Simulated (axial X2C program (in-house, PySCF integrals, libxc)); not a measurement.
# Relativistic diatomic calculation for KB⁻

System: KB⁻, single determinant with Ω = 3/2 (not the lowest found). The distance is the PBE0 minimum at charge −1.
Method: expectation values, HF and Kohn-Sham, two-component X2C with atomic mean-field Coulomb and Gaunt terms, K dyall-acv3z, B dyall-av3z (cores contracted) (axial X2C program (in-house, PySCF integrals, libxc)).

Input file:
```
{"zs": [19, 5], "q": -1, "bas": ["dyall-acv3z", "dyall-av3z"], "r0": 2.81, "levels": ["PBE0", "HF", "r2SCAN", "TPSSh", "PBE"], "nst": 3}
```

The line is the task of a batch: nuclear charges, charge, bases, the levels to run, a first guess of the distance and further settings. This report covers the levels named above. The log is that of the reference distance, started from orbitals converged before.

Hardware: 1 thread of Intel Xeon (Granite Rapids), 12 GiB of memory available, shared host.

The run was one of a batch that the task file lists, launched with:
```bash
python <driver script> task.json out
```

Output:
```
two-component X2C + atomic mean field  PBE0
basis functions 165  fitting functions 716  grid points 5085
iter        total energy     max residual
   1       -626.637690380     4.07e-05
   2       -626.637690399     2.57e-05
   3       -626.637690432     5.91e-05
   4       -626.637690441     1.78e-05
   5       -626.637690442     2.75e-06
converged
one-electron -896.27903671  Coulomb 290.61121303  exact exchange -9.18699100  xc functional -28.29276767  nuclear repulsion 16.62428407  atomic mean-field constant -0.11439217
```

Expectation values by level of theory:

| quantity | PBE0 | HF | r2SCAN | TPSSh | PBE |
| --- | --- | --- | --- | --- | --- |
| effective field for an electron dipole moment (GV/cm) | 0.132 | 0.126 | 0.151 | 0.118 | 0.127 |
| field gradient at the first nucleus (a.u.) | −0.301 | −0.423 | −0.298 | −0.283 | −0.242 |
| field gradient at the second nucleus (a.u.) | −0.202 | −0.243 | −0.240 | −0.213 | −0.180 |
| A∥/gI, first nucleus (MHz) | −9.61 | −6.68 | −20.5 | −6.56 | −1.30 |
| A∥/gI, second nucleus (MHz) | 32.7 | 36.0 | 38.3 | 41.1 | 32.0 |

Each column comes from one determinant, in a basis with contracted cores. The levels disagree widely: A∥/gI at the first nucleus runs from −20.5 to −1.30 MHz. They may not all have settled in the same state, and these values aren't reliable properties of the molecule.

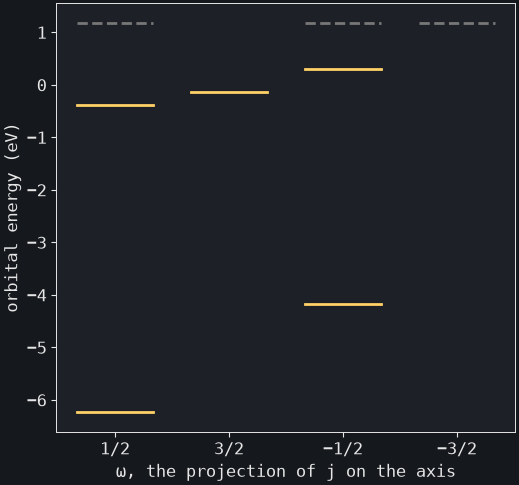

*Orbital energies (PBE0) near the frontier at 3.02 Å, filled (solid) and empty (dashed).*

The highest filled spinor (−1/2; 62 % K s, 26 % K p) lies at 0.30 eV, the lowest empty one (−1/2; 77 % K p, 21 % K s) at 1.18 eV. A filled level above zero is held only by the finite basis .

Summary:

- outcome: converged; the levels of theory disagree widely; a filled level lies above zero
- wall time: 5.3 s
- peak memory: 0.32 GiB

Remarks:

The highest filled level (PBE0, up to 0.30 eV) lies above zero. That is common for anions, where the functional's self-interaction leaves the outer electrons unbound; only the finite basis holds them, so such levels depend on it.
